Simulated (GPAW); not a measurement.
# Deformation density of RbMnF₃

RbMnF₃ (space group Pm3̄m, No. 221); a = 4.287 Å. The map shows the electron density less that of free, spherical, neutral atoms set at the same places, in a plane through a Mn atom and its nearest F neighbour. It comes from a density by PBE in GPAW (a 550 eV cutoff and 5 × 5 × 5 k-points). The geometry is the one relaxed with PBE. The run is spin-polarised and started ferromagnetic. Green marks more electrons than in the free atoms, pink fewer; grey discs hide the 0.65 Å about each nucleus in or near the plane.

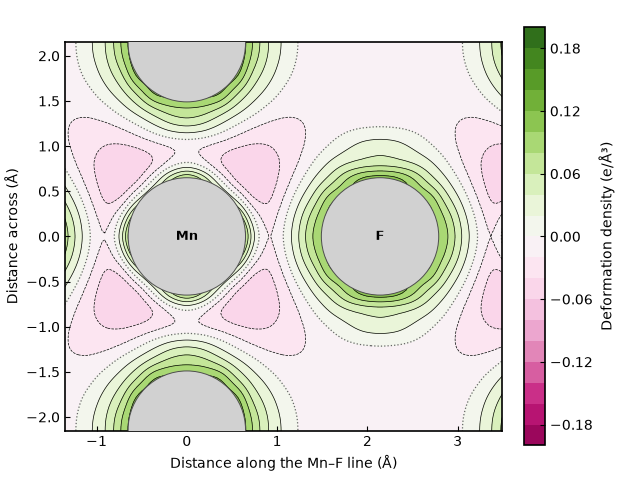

Mn and F are 2.14 Å apart. Halfway between them the deformation density is 0.001 e/Å³. Counted over the region closer to an atom than to any other, the charges are F −0.15 e, Rb +0.20 e and Mn +0.25 e (positive where electrons were lost).

Values given without a source come from calculations.

Measured cost: 13 s on 4 MPI ranks of Intel Xeon at 2.60GHz (Ice Lake), shared host (GPAW, SCF and density, PBE, spin-polarised, RbMnF3, 5 atoms, k-mesh 5×5×5, cutoff 550 eV).
